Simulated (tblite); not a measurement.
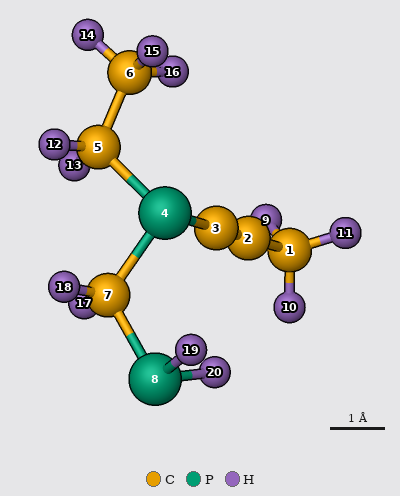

**Figure 1.** The starting structure (ball-and-stick view, seen at a tilt; atoms are numbered from 1 in the order of the input). Bond lengths as drawn: C–C 1.19 to 1.51 Å, C–H 1.09 to 1.10 Å, C–P 1.84 to 1.86 Å and H–P 1.42 Å.

## Geometry relaxation, with input and output: C6H12P2

System: C6H12P2, SMILES CC#CP(CC)CP.
Method: GFN2-xTB geometry optimisation, gas phase (tblite 0.8.0).

It belongs to a series of runs on one base structure; here: CH3 replaced by CH2PH2.

Input file:
```
{"job": {"kind": "relax", "xc": "GFN2-xTB", "basis": "xTB"}, "charge": 0, "multiplicity": 1}
C      3.091100    -1.573900     0.099300
C      1.717900    -1.043800     0.218100
C      0.615400    -0.625900     0.339100
P     -1.102400     0.030600     0.494000
C     -0.809100     1.796300     0.082800
C     -0.149900     2.562000     1.206700
C     -1.813300    -0.543600    -1.120100
P     -2.235300    -2.350000    -1.190700
H      3.774900    -0.792200    -0.234900
H      3.114000    -2.390400    -0.620900
H      3.441800    -1.953700     1.058100
H     -1.778100     2.261200    -0.144900
H     -0.201100     1.879000    -0.819900
H     -0.015900     3.613200     0.927000
H     -0.751800     2.537600     2.125000
H      0.843800     2.162200     1.456800
H     -1.124700    -0.311300    -1.932700
H     -2.738800     0.007800    -1.297500
H     -2.890200    -2.418600     0.066600
H     -0.993500    -2.835600    -0.715100
```

The first line tells a small driver script what to run in tblite; the rest is the geometry in Å.

Command:
```bash
OMP_NUM_THREADS=1 python <driver script> task.json out
```

What the program printed:
```
step      E/eV     max force
  0    -650.74385    3.559
  1    -650.62076    6.913
  2    -650.85573    0.936
  3    -650.87516    0.452
  4    -650.89025    0.527
  5    -650.90266    0.320
  6    -650.91140    0.357
  7    -650.91774    0.217
  8    -650.92070    0.152
  9    -650.92244    0.086
 10    -650.92370    0.097
 11    -650.92480    0.082
 12    -650.92557    0.057
 13    -650.92603    0.040
 14    -650.92634    0.039
 15    -650.92667    0.049
 16    -650.92708    0.048
 17    -650.92751    0.046
 18    -650.92790    0.041
 19    -650.92829    0.045
 20    -650.92875    0.052
 21    -650.92920    0.048
 22    -650.92949    0.042
 23    -650.92966    0.034
 24    -650.92980    0.034
 25    -650.92997    0.040
 26    -650.93017    0.040
 27    -650.93040    0.034
 28    -650.93068    0.046
 29    -650.93103    0.050
 30    -650.93143    0.048
 31    -650.93180    0.046
 32    -650.93210    0.049
 33    -650.93237    0.046
 34    -650.93266    0.040
 35    -650.93298    0.041
 36    -650.93327    0.045
 37    -650.93347    0.037
 38    -650.93362    0.029
 39    -650.93375    0.027
 40    -650.93387    0.027
 41    -650.93396    0.023
 42    -650.93405    0.021
 43    -650.93413    0.028
 44    -650.93423    0.033
 45    -650.93433    0.038
 46    -650.93444    0.029
 47    -650.93453    0.021
 48    -650.93459    0.018
 49    -650.93464    0.021
 50    -650.93469    0.019
 51    -650.93474    0.015
 52    -650.93478    0.014
 53    -650.93482    0.017
 54    -650.93486    0.021
 55    -650.93492    0.020
 56    -650.93497    0.015
 57    -650.93501    0.016
 58    -650.93504    0.018
 59    -650.93508    0.018
 60    -650.93515    0.023
 61    -650.93524    0.024
 62    -650.93532    0.021
 63    -650.93538    0.019
 64    -650.93544    0.017
 65    -650.93551    0.023
 66    -650.93559    0.022
 67    -650.93566    0.018
 68    -650.93571    0.018
 69    -650.93577    0.016
 70    -650.93586    0.027
 71    -650.93598    0.032
 72    -650.93610    0.022
 73    -650.93616    0.015
 74    -650.93619    0.013
 75    -650.93622    0.010
 76    -650.93625    0.010
```

Trajectory as extended XYZ (Å, eV, eV/Å), 11 of the 77 frames kept, from step=0 to step=76:
```
20
Properties=species:S:1:pos:R:3:forces:R:3 step=0 energy=-650.74385
C     3.0911   -1.5739    0.0993   -0.6720   0.2730   0.0530
C     1.7179   -1.0438    0.2181    2.8100  -1.0900  -0.2010
C     0.6154   -0.6259    0.3391   -3.2720   1.3990  -0.0130
P    -1.1024    0.0306    0.4940    1.0370  -1.1000   0.8640
C    -0.8091    1.7963    0.0828    0.0150   0.4300  -0.4960
C    -0.1499    2.5620    1.2067    0.3740   0.3320   0.6400
C    -1.8133   -0.5436   -1.1201    0.2070   0.0130  -0.0830
P    -2.2353   -2.3500   -1.1907    0.0070  -0.2060   0.1830
H     3.7749   -0.7922   -0.2349   -0.1260   0.0190   0.0050
H     3.1140   -2.3904   -0.6209   -0.0810   0.0220  -0.0380
H     3.4418   -1.9537    1.0581   -0.1100   0.0460   0.0510
H    -1.7781    2.2612   -0.1449   -0.0200  -0.1390   0.0640
H    -0.2011    1.8790   -0.8199    0.1220  -0.0410  -0.1670
H    -0.0159    3.6132    0.9270   -0.0500  -0.1870   0.0240
H    -0.7518    2.5376    2.1250    0.1020  -0.0620  -0.2760
H     0.8438    2.1622    1.4568   -0.3290  -0.0090  -0.1580
H    -1.1247   -0.3113   -1.9327    0.0780  -0.0100  -0.2350
H    -2.7388    0.0078   -1.2975   -0.1200   0.0720  -0.0040
H    -2.8902   -2.4186    0.0666    0.4000   0.0380  -0.2920
H    -0.9935   -2.8356   -0.7151   -0.3740   0.2010   0.0790
20
Properties=species:S:1:pos:R:3:forces:R:3 step=8 energy=-650.92070
C     3.0574   -1.5636    0.1039    0.0010   0.0010   0.0020
C     1.7133   -1.0470    0.2314   -0.1370   0.0590  -0.0290
C     0.5973   -0.5879    0.2707    0.0450  -0.0010  -0.0190
P    -1.0522   -0.0079    0.5340    0.0060  -0.0120  -0.0780
C    -0.7930    1.7908    0.0777    0.0000   0.0450   0.0100
C    -0.1401    2.5713    1.2120    0.0160  -0.0320   0.0090
C    -1.7866   -0.5461   -1.1090   -0.0110   0.0260  -0.0340
P    -2.2332   -2.3454   -1.2075    0.0570  -0.0100   0.0870
H     3.7362   -0.7815   -0.2324    0.0000   0.0700  -0.0100
H     3.0823   -2.3760   -0.6206   -0.0430  -0.0410  -0.0290
H     3.4066   -1.9395    1.0640   -0.0090  -0.0180   0.0590
H    -1.7768    2.2197   -0.1329   -0.0530  -0.0420  -0.0220
H    -0.1887    1.8643   -0.8313    0.0070  -0.0530  -0.0010
H    -0.0115    3.6186    0.9359    0.0030  -0.0770  -0.0040
H    -0.7536    2.5277    2.1107    0.0100  -0.0130  -0.0180
H     0.8354    2.1491    1.4456    0.0260   0.0140   0.0110
H    -1.1186   -0.3176   -1.9458    0.0640   0.0330   0.0270
H    -2.7170    0.0082   -1.2734   -0.0130   0.0690   0.0460
H    -2.8317   -2.4119    0.0493   -0.0370   0.0160   0.0040
H    -1.0307   -2.8145   -0.6854    0.0690  -0.0350  -0.0130
20
Properties=species:S:1:pos:R:3:forces:R:3 step=15 energy=-650.92667
C     3.0493   -1.5605    0.1039    0.0040  -0.0010  -0.0060
C     1.7062   -1.0433    0.2240   -0.0450   0.0190   0.0000
C     0.5938   -0.5786    0.2563   -0.0080  -0.0100   0.0200
P    -1.0531   -0.0102    0.5303   -0.0170   0.0030  -0.0180
C    -0.7947    1.7859    0.0761    0.0050   0.0140   0.0160
C    -0.1376    2.5622    1.2108    0.0010  -0.0060  -0.0030
C    -1.7836   -0.5397   -1.1123    0.0040  -0.0050   0.0140
P    -2.2198   -2.3451   -1.1983    0.0180   0.0130   0.0170
H     3.7245   -0.7739   -0.2304    0.0250   0.0200  -0.0140
H     3.0694   -2.3746   -0.6192    0.0050  -0.0240  -0.0270
H     3.3934   -1.9360    1.0668   -0.0070  -0.0040   0.0290
H    -1.7829    2.2068   -0.1365    0.0130   0.0080  -0.0020
H    -0.1884    1.8511   -0.8328   -0.0170  -0.0150   0.0060
H    -0.0080    3.6078    0.9336   -0.0040  -0.0220  -0.0030
H    -0.7515    2.5191    2.1091    0.0130  -0.0110  -0.0120
H     0.8405    2.1453    1.4463   -0.0180  -0.0200  -0.0170
H    -1.1058   -0.3070   -1.9413   -0.0130   0.0120   0.0210
H    -2.7126    0.0226   -1.2644    0.0130  -0.0170  -0.0220
H    -2.8316   -2.4040    0.0546    0.0280   0.0140  -0.0110
H    -1.0127   -2.8172   -0.6794   -0.0030   0.0330   0.0110
20
Properties=species:S:1:pos:R:3:forces:R:3 step=23 energy=-650.92966
C     3.0396   -1.5561    0.0994   -0.0120   0.0030   0.0020
C     1.6952   -1.0375    0.2136   -0.0180   0.0050   0.0080
C     0.5802   -0.5815    0.2680   -0.0080   0.0040   0.0060
P    -1.0682   -0.0095    0.5354   -0.0110  -0.0120  -0.0190
C    -0.8017    1.7810    0.0747    0.0040  -0.0080   0.0040
C    -0.1343    2.5479    1.2074   -0.0020   0.0040  -0.0090
C    -1.7819   -0.5331   -1.1132    0.0010  -0.0030  -0.0070
P    -2.1984   -2.3414   -1.1919    0.0130   0.0010   0.0090
H     3.7210   -0.7724   -0.2323   -0.0110   0.0040   0.0030
H     3.0652   -2.3731   -0.6220   -0.0080   0.0010   0.0020
H     3.3719   -1.9285    1.0686    0.0110  -0.0040  -0.0060
H    -1.7849    2.2122   -0.1400    0.0130  -0.0040   0.0070
H    -0.1954    1.8313   -0.8350   -0.0090   0.0190   0.0020
H    -0.0030    3.5925    0.9303    0.0260   0.0060   0.0210
H    -0.7440    2.5036    2.1084    0.0180   0.0000  -0.0050
H     0.8413    2.1199    1.4331   -0.0110   0.0090  -0.0040
H    -1.0948   -0.2896   -1.9305   -0.0080  -0.0130  -0.0110
H    -2.7131    0.0209   -1.2781    0.0020  -0.0060  -0.0030
H    -2.8105   -2.3868    0.0603   -0.0040  -0.0120  -0.0020
H    -0.9893   -2.7891   -0.6589    0.0160   0.0060   0.0020
20
Properties=species:S:1:pos:R:3:forces:R:3 step=30 energy=-650.93143
C     3.0243   -1.5514    0.0994   -0.0010  -0.0020   0.0040
C     1.6782   -1.0351    0.2186    0.0370  -0.0210   0.0170
C     0.5621   -0.5834    0.2821    0.0150  -0.0020  -0.0140
P    -1.0868   -0.0070    0.5306    0.0130   0.0390  -0.0120
C    -0.8040    1.7837    0.0747   -0.0180  -0.0110  -0.0210
C    -0.1247    2.5419    1.2058    0.0080  -0.0170   0.0020
C    -1.7826   -0.5341   -1.1242    0.0010   0.0050   0.0120
P    -2.1731   -2.3486   -1.1855    0.0060   0.0000  -0.0230
H     3.7035   -0.7643   -0.2329   -0.0390  -0.0270   0.0060
H     3.0487   -2.3684   -0.6238   -0.0100   0.0390   0.0210
H     3.3649   -1.9268    1.0660   -0.0190   0.0160  -0.0300
H    -1.7870    2.2168   -0.1349    0.0020   0.0340   0.0110
H    -0.2043    1.8334   -0.8394   -0.0020   0.0080   0.0080
H     0.0217    3.5879    0.9422   -0.0150  -0.0040  -0.0240
H    -0.7290    2.4954    2.1096    0.0080   0.0040   0.0160
H     0.8470    2.1022    1.4209    0.0200  -0.0130   0.0190
H    -1.0937   -0.2920   -1.9408   -0.0110   0.0010   0.0090
H    -2.7176    0.0115   -1.2943   -0.0030  -0.0130  -0.0170
H    -2.7951   -2.3895    0.0616    0.0000  -0.0120   0.0100
H    -0.9579   -2.7613   -0.6390    0.0100  -0.0220   0.0070
20
Properties=species:S:1:pos:R:3:forces:R:3 step=38 energy=-650.93362
C     3.0024   -1.5467    0.1031   -0.0030   0.0030  -0.0030
C     1.6569   -1.0358    0.2366    0.0090   0.0020  -0.0110
C     0.5429   -0.5781    0.2882   -0.0020   0.0110  -0.0020
P    -1.1059    0.0044    0.5220   -0.0120   0.0200   0.0040
C    -0.8089    1.7927    0.0726   -0.0060   0.0000   0.0000
C    -0.1081    2.5290    1.2054    0.0080   0.0070   0.0080
C    -1.7841   -0.5366   -1.1348    0.0030  -0.0120   0.0010
P    -2.1355   -2.3599   -1.1804   -0.0060  -0.0200  -0.0200
H     3.6707   -0.7537   -0.2348   -0.0020  -0.0140   0.0140
H     3.0208   -2.3567   -0.6270    0.0000   0.0050   0.0210
H     3.3547   -1.9246    1.0636   -0.0040   0.0040  -0.0210
H    -1.7859    2.2466   -0.1205    0.0010   0.0020  -0.0010
H    -0.2159    1.8459   -0.8458   -0.0090  -0.0040   0.0060
H     0.0465    3.5740    0.9441    0.0150   0.0160  -0.0010
H    -0.7024    2.4865    2.1160   -0.0150  -0.0030   0.0040
H     0.8592    2.0753    1.4127    0.0160  -0.0070  -0.0140
H    -1.0939   -0.2928   -1.9495    0.0040   0.0150   0.0090
H    -2.7276   -0.0114   -1.3211    0.0040  -0.0100   0.0080
H    -2.7718   -2.4043    0.0598   -0.0010  -0.0020   0.0030
H    -0.9193   -2.7431   -0.6132    0.0000  -0.0130  -0.0050
20
Properties=species:S:1:pos:R:3:forces:R:3 step=46 energy=-650.93444
C     2.9907   -1.5431    0.1039    0.0120  -0.0040   0.0010
C     1.6466   -1.0294    0.2367    0.0140  -0.0010   0.0010
C     0.5344   -0.5679    0.2927    0.0020   0.0030   0.0030
P    -1.1157    0.0120    0.5218   -0.0170   0.0090   0.0220
C    -0.8139    1.8006    0.0727    0.0010  -0.0130  -0.0060
C    -0.0987    2.5261    1.2040    0.0010   0.0050   0.0030
C    -1.7826   -0.5422   -1.1352    0.0000   0.0100  -0.0010
P    -2.1195   -2.3687   -1.1835   -0.0010  -0.0020  -0.0160
H     3.6617   -0.7518   -0.2317    0.0000  -0.0060  -0.0040
H     3.0085   -2.3543   -0.6243   -0.0030   0.0070  -0.0010
H     3.3442   -1.9227    1.0627   -0.0140   0.0040   0.0070
H    -1.7879    2.2636   -0.1140    0.0070  -0.0070   0.0010
H    -0.2246    1.8488   -0.8477   -0.0080   0.0090  -0.0120
H     0.0660    3.5712    0.9490    0.0000   0.0120  -0.0140
H    -0.6902    2.4840    2.1163    0.0010  -0.0010   0.0160
H     0.8662    2.0625    1.4017    0.0020  -0.0120  -0.0020
H    -1.0919   -0.2856   -1.9450    0.0070  -0.0080  -0.0100
H    -2.7317   -0.0298   -1.3266   -0.0090   0.0080   0.0110
H    -2.7612   -2.4142    0.0538   -0.0040  -0.0090   0.0030
H    -0.9054   -2.7482   -0.6103    0.0080  -0.0040  -0.0030
20
Properties=species:S:1:pos:R:3:forces:R:3 step=53 energy=-650.93482
C     2.9867   -1.5414    0.1051    0.0070  -0.0020   0.0010
C     1.6442   -1.0236    0.2361    0.0030   0.0010   0.0000
C     0.5323   -0.5625    0.2988    0.0000   0.0000  -0.0050
P    -1.1187    0.0159    0.5244   -0.0100  -0.0030   0.0130
C    -0.8154    1.8033    0.0730   -0.0090  -0.0060  -0.0060
C    -0.0942    2.5261    1.2027    0.0000  -0.0060  -0.0070
C    -1.7823   -0.5429   -1.1330    0.0000  -0.0020   0.0020
P    -2.1132   -2.3708   -1.1880   -0.0020  -0.0020  -0.0060
H     3.6616   -0.7541   -0.2309    0.0020   0.0050   0.0050
H     3.0030   -2.3524   -0.6232   -0.0050  -0.0050   0.0020
H     3.3339   -1.9209    1.0661    0.0050  -0.0030   0.0020
H    -1.7891    2.2674   -0.1105   -0.0110   0.0040   0.0090
H    -0.2321    1.8524   -0.8514    0.0060   0.0010   0.0010
H     0.0743    3.5708    0.9469    0.0020  -0.0050  -0.0030
H    -0.6815    2.4849    2.1184    0.0030   0.0040  -0.0050
H     0.8684    2.0554    1.3956    0.0070   0.0060   0.0000
H    -1.0917   -0.2853   -1.9430   -0.0040   0.0050  -0.0020
H    -2.7342   -0.0343   -1.3227    0.0050   0.0050   0.0000
H    -2.7580   -2.4245    0.0476    0.0020  -0.0070   0.0010
H    -0.8992   -2.7531   -0.6150    0.0000   0.0100  -0.0040
20
Properties=species:S:1:pos:R:3:forces:R:3 step=61 energy=-650.93524
C     2.9850   -1.5407    0.1099   -0.0060   0.0020   0.0030
C     1.6448   -1.0170    0.2394   -0.0220   0.0000   0.0100
C     0.5317   -0.5589    0.3019   -0.0040   0.0000  -0.0020
P    -1.1212    0.0155    0.5295    0.0010  -0.0080  -0.0050
C    -0.8218    1.8025    0.0752    0.0090   0.0160   0.0090
C    -0.0880    2.5251    1.1971    0.0050   0.0000  -0.0010
C    -1.7848   -0.5420   -1.1287   -0.0080  -0.0090  -0.0060
P    -2.1096   -2.3711   -1.1972    0.0160   0.0070   0.0130
H     3.6638   -0.7565   -0.2248    0.0100   0.0030  -0.0040
H     2.9947   -2.3519   -0.6178    0.0120  -0.0070  -0.0050
H     3.3288   -1.9219    1.0711    0.0080  -0.0060   0.0070
H    -1.7958    2.2704   -0.0972   -0.0050  -0.0110  -0.0010
H    -0.2451    1.8526   -0.8532   -0.0080  -0.0060  -0.0080
H     0.0840    3.5680    0.9350   -0.0070  -0.0100   0.0070
H    -0.6698    2.4895    2.1168    0.0130   0.0110  -0.0050
H     0.8747    2.0518    1.3848   -0.0060   0.0020  -0.0020
H    -1.0954   -0.2801   -1.9386   -0.0030   0.0050   0.0050
H    -2.7365   -0.0327   -1.3167   -0.0030  -0.0010   0.0030
H    -2.7531   -2.4441    0.0389    0.0090   0.0100  -0.0090
H    -0.8914   -2.7481   -0.6285   -0.0110   0.0010  -0.0100
20
Properties=species:S:1:pos:R:3:forces:R:3 step=68 energy=-650.93571
C     2.9804   -1.5402    0.1186    0.0010  -0.0040   0.0000
C     1.6402   -1.0151    0.2501    0.0030  -0.0060  -0.0090
C     0.5266   -0.5563    0.3034    0.0040  -0.0100   0.0110
P    -1.1273    0.0146    0.5346    0.0090  -0.0080  -0.0050
C    -0.8302    1.8019    0.0793   -0.0010   0.0020   0.0070
C    -0.0779    2.5240    1.1891   -0.0010   0.0040   0.0010
C    -1.7907   -0.5392   -1.1255    0.0040  -0.0010  -0.0020
P    -2.0993   -2.3696   -1.2088    0.0010   0.0010   0.0020
H     3.6630   -0.7591   -0.2168   -0.0120   0.0120   0.0050
H     2.9896   -2.3506   -0.6105   -0.0020  -0.0060  -0.0020
H     3.3261   -1.9247    1.0780   -0.0030   0.0020   0.0080
H    -1.8069    2.2694   -0.0789   -0.0010   0.0020   0.0000
H    -0.2695    1.8474   -0.8594   -0.0010   0.0110   0.0080
H     0.0970    3.5648    0.9220    0.0040   0.0000  -0.0120
H    -0.6471    2.4993    2.1165   -0.0020  -0.0100  -0.0010
H     0.8835    2.0449    1.3678   -0.0020   0.0030  -0.0080
H    -1.1012   -0.2673   -1.9319   -0.0060   0.0070  -0.0070
H    -2.7454   -0.0347   -1.3115    0.0000  -0.0040   0.0070
H    -2.7394   -2.4594    0.0273    0.0050   0.0080   0.0000
H    -0.8767   -2.7393   -0.6466   -0.0010  -0.0040  -0.0030
20
Properties=species:S:1:pos:R:3:forces:R:3 step=76 energy=-650.93625
C     2.9742   -1.5419    0.1293   -0.0010  -0.0010   0.0010
C     1.6328   -1.0200    0.2589    0.0020  -0.0020  -0.0030
C     0.5202   -0.5589    0.3122    0.0000   0.0020  -0.0020
P    -1.1337    0.0125    0.5388    0.0010   0.0000  -0.0060
C    -0.8412    1.8015    0.0855   -0.0030  -0.0070  -0.0050
C    -0.0655    2.5225    1.1789    0.0020   0.0010   0.0010
C    -1.7941   -0.5358   -1.1244    0.0010   0.0060   0.0040
P    -2.0842   -2.3678   -1.2230   -0.0090  -0.0020  -0.0030
H     3.6530   -0.7562   -0.2034   -0.0030  -0.0020   0.0030
H     2.9866   -2.3513   -0.6010    0.0050   0.0010   0.0020
H     3.3196   -1.9261    1.0892   -0.0040   0.0020   0.0010
H    -1.8207    2.2693   -0.0536   -0.0010   0.0050   0.0040
H    -0.2988    1.8506   -0.8635    0.0030  -0.0010  -0.0030
H     0.1134    3.5596    0.9010   -0.0020   0.0090   0.0010
H    -0.6178    2.5069    2.1163   -0.0040  -0.0050   0.0040
H     0.8950    2.0369    1.3418    0.0090  -0.0020   0.0000
H    -1.1135   -0.2457   -1.9320   -0.0030  -0.0010  -0.0020
H    -2.7564   -0.0419   -1.2995   -0.0030   0.0010   0.0000
H    -2.7172   -2.4704    0.0154    0.0000  -0.0030   0.0040
H    -0.8568   -2.7330   -0.6698    0.0080  -0.0020   0.0000
```

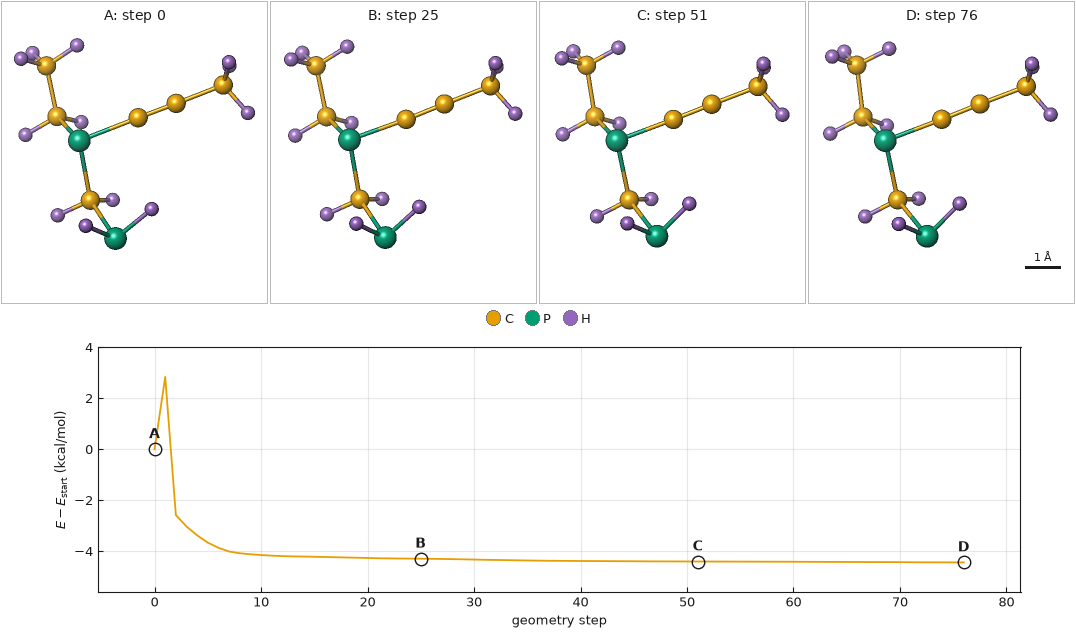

**Figure 2.** Frames of the relaxation (ball-and-stick view, seen at a tilt) above the curves, on which the letters mark them (steps are counted from 0).

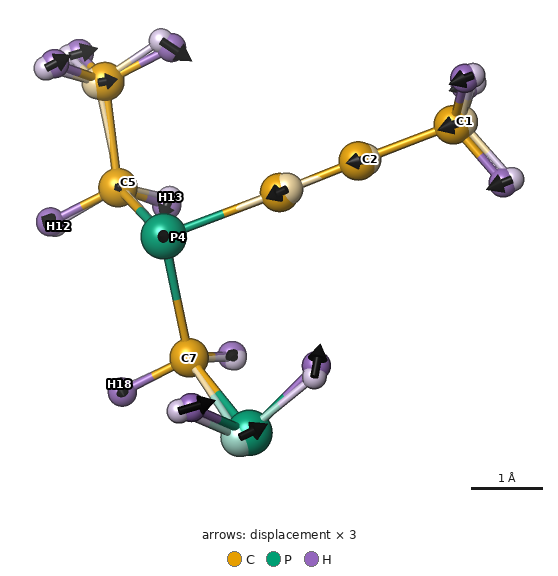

**Figure 3.** Start (faint) and end (solid) with the displacements as black arrows, magnified 3 times (ball-and-stick view, seen at a tilt). The two geometries are laid on each other by the best rigid fit. Over 76 geometry steps the energy falls by 4.44 kcal/mol. Largest force component: 3.3 eV/Å at the start, 0.009 eV/Å at the end. The largest move after the best rigid fit is that of H19, 0.19 Å. Largest moves by element: H 0.19 Å, P 0.15 Å, C 0.12 Å. Distances before and after: C3–P4 1.845 → 1.764 Å, P4–C5 1.837 → 1.869 Å, C1–C2 1.477 → 1.445 Å, P8–H19 1.419 → 1.395 Å. Among the angles that change: C2–C3–P4 178.9° → 174.1°, H19–P8–H20 95.2° → 91.6°, C3–P4–C7 100.0° → 97.0°. (Atoms are counted from 1 in the order of the input.)

Summary:

- outcome: converged
- total energy: −650.9363 eV
- hardware: 1 CPU thread, shared host
- peak memory: 0.18 GiB

The GFN2-xTB geometry optimisation behind this (20 atoms in its input) took 0.49 s (wall time) on one thread of Arm Neoverse V2. The machine was shared, so the time is rough.
